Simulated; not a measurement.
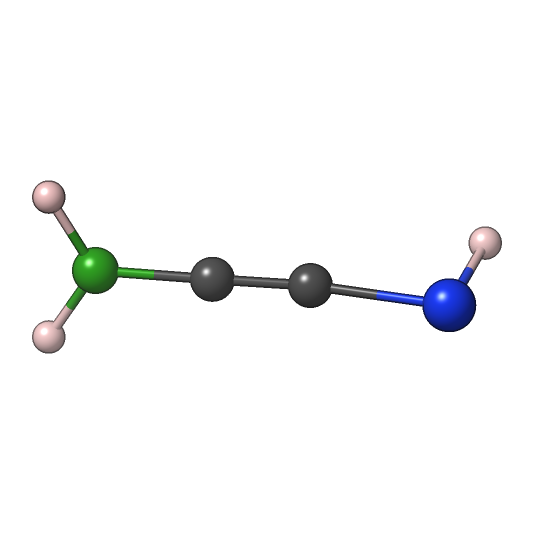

The picture shows a molecular structure as a ball-and-stick model. Every bond is drawn as one stick, whatever its order. Colours: boron green, carbon dark grey, silicon blue, hydrogen pink.

The computed structure is the end point of a PBE0-D4/def2-TZVP optimisation. No frequency run is at hand to confirm it as a minimum.

> What is the molecular formula?

C2H3BSi, 7 atoms: 2 carbon, 3 hydrogen, 1 boron and 1 silicon.

> How many bonds of each kind are drawn?

2 B–H, 1 C–B, 1 C–C, 1 C–Si, 1 Si–H. Sticks follow a distance rule.

More results for the same structure follow; atom numbers are the same in all pictures, views and colours differ.

## Shape

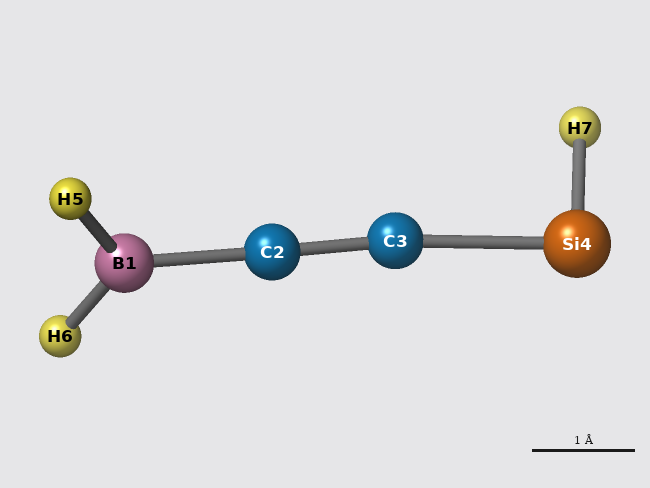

Numbered structure. No frequency run is at hand to confirm it as a minimum.

Which atoms are bonded, and how long are the bonds?

```
  bond  length (Å)
 B1–C2       1.478
 B1–H5       1.194
 B1–H6       1.194
 C2–C3       1.236
C3–Si4       1.799
Si4–H7       1.522
```

## Dipole moment

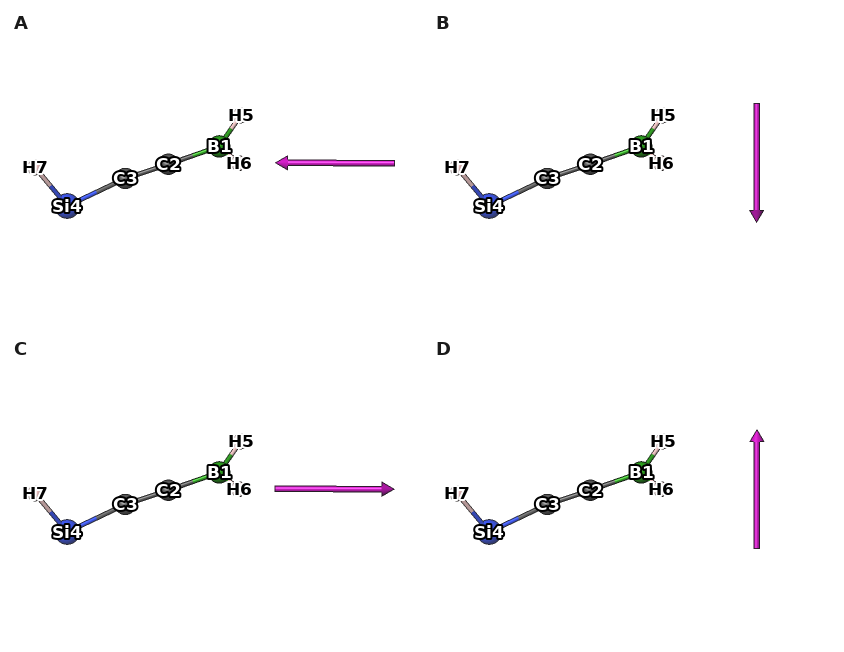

The same molecule four times, each with an arrow. No frequency run is at hand to confirm it as a minimum. Properties computed with RKS PBE0-D4/def2-TZVP.

> Which arrow points along the dipole moment, from the negative to the positive end?

A. The dipole moment is 0.46 D; it points from the side of H5, H6 to the side of H7 (the outermost atoms at the two ends).

## Electronic properties

No frequency run is at hand to confirm it as a minimum. Level of theory: RKS PBE0-D4/def2-TZVPP.

Computed properties:

- HOMO energy (Kohn–Sham orbital): −7.10 eV
- LUMO energy (Kohn–Sham orbital): −3.17 eV
- HOMO–LUMO gap: 3.93 eV
- dispersion correction: −10.9 kJ/mol

## Charges

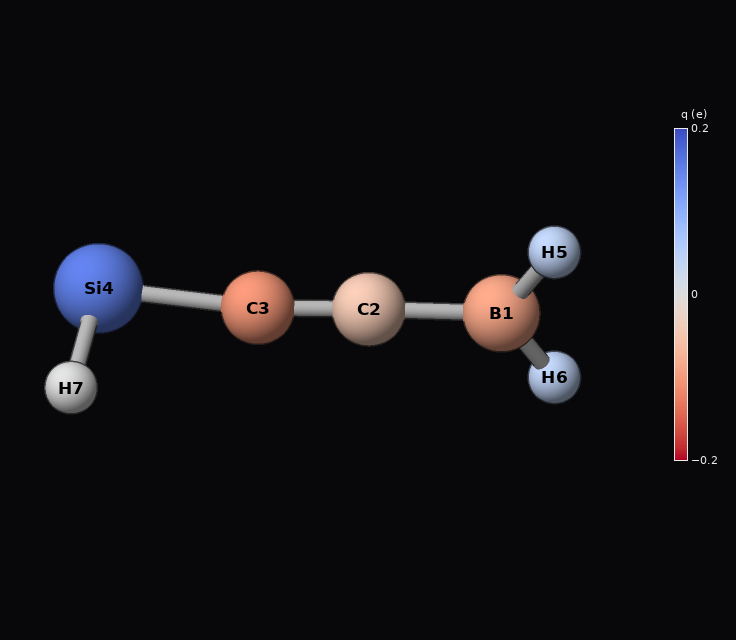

Atoms are coloured by their Mulliken charges. No frequency run is at hand to confirm it as a minimum. Method: RKS PBE0-D4/def2-TZVP.

> Which atom carries the highest charge (most positive or least negative)?

Si4 (0.15 e).

> And the lowest?

C3 (−0.10 e).

List the Mulliken charges.

```
atom  value (e)
  B1      −0.09
  C2      −0.04
  C3      −0.10
 Si4       0.15
  H5       0.04
  H6       0.04
  H7       0.00
```

Mulliken values depend strongly on the basis set and can even reverse the polarity of a bond.

Wall times with 7 atoms in the input: PBE0-D4/def2-TZVPP, 2.6 s; PBE0-D4/def2-TZVP, 22 s. They ran on 2 threads of Arm Neoverse V1. Launch command: `dft run in.yaml --threads 2 --pin off --events-out ev --progress --plain --max-ram 4352MiB`. Each time covers all that its run computed. The hosts were shared, so the times are rough. The program was a development build.
